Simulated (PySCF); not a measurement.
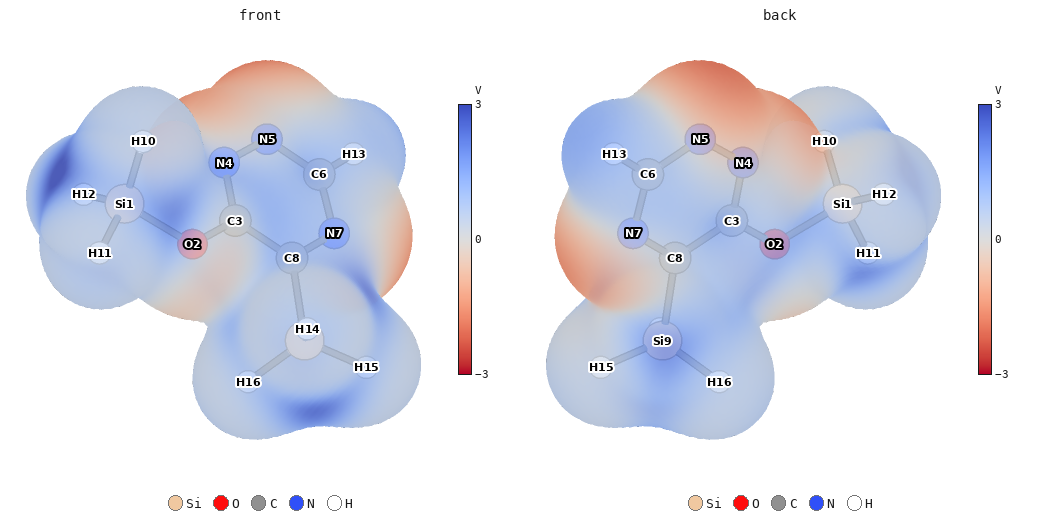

Figure. C3H7N3OSi2 (SMILES [SiH3]Oc1nncnc1[SiH3]). The electrostatic potential painted on the density surface at 0.004 e/bohr³, seen from the front and from behind; the colour scale runs from red (negative) to blue (positive).

Geometry: GFN2-xTB.

Theory: wB97X-D/def2-SVPD, SCF density, gas phase in PySCF 2.14.0.

```xyz
16

Si   -1.6030    2.2563    0.2732
O    -1.0941    0.6790    0.1573
C     0.1699    0.3508   -0.0117
N     1.0746    1.3079   -0.0946
N     2.3314    0.9765   -0.2618
C     2.6438   -0.2937   -0.3416
N     1.7920   -1.3193   -0.2676
C     0.5220   -1.0150   -0.0995
Si   -0.8290   -2.3300    0.0282
H    -0.9797    2.8743    1.4366
H    -3.0214    1.9662    0.4405
H    -1.2796    2.9550   -0.9643
H     3.6888   -0.5316   -0.4804
H    -1.4715   -2.1609    1.3312
H    -0.1758   -3.6273   -0.0993
H    -1.7762   -2.0792   -1.0576
```

Q: Describe the electrostatic potential map.

A: The most negative region (about −1.9 V) lies over N5, the most positive (about +2.8 V) over Si1. N5 is a likely acceptor of a hydrogen bond.

Q: How polar is the molecule by this calculation?

A: Its dipole moment is 2.01 D.

The TDDFT wB97X-D/def2-SVPD run behind this (16 atoms in its input) took 2.2 min of wall time on one thread of Arm Neoverse N1, with a peak memory of 1.1 GiB. The host was shared, so the time is rough.
